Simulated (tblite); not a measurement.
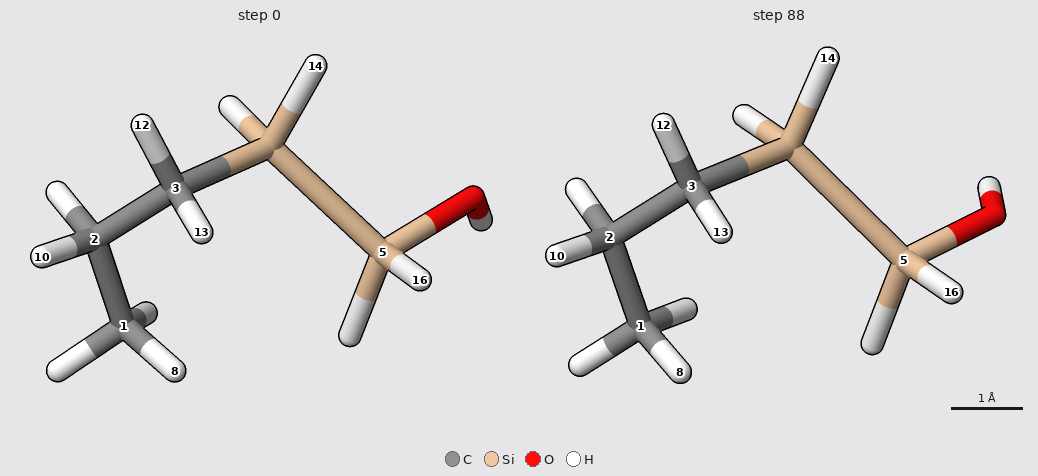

The structure of C₃H₁₂OSi₂ before (left) and after (right) a relaxation, at one scale.

The picture is a stick view, seen at a tilt.

Theory: GFN2-xTB geometry optimisation, gas phase in tblite 0.8.0. 

Describe what moved and what it gained.

The energy falls by 53.4 kJ/mol in 88 geometry steps. The atom that moves furthest after the best rigid fit is an H atom (0.49 Å). By element the largest moves are H 0.49 Å, O 0.26 Å, Si 0.12 Å, C 0.07 Å. Among the contacts that change: O–Si 1.721 → 1.632 Å, Si–Si 2.224 → 2.310 Å, C–Si 1.841 → 1.908 Å, C–H 1.134 → 1.088 Å. Bond angles that change, for instance: Si–O–H 113.4° → 122.4°, Si–Si–H 107.5° → 115.9°, O–Si–H 106.7° → 99.5°. Among other motions, groups turn about O–Si by about 50°. The run took 1.1 s on 1 thread of Arm Neoverse N1 (shared host).
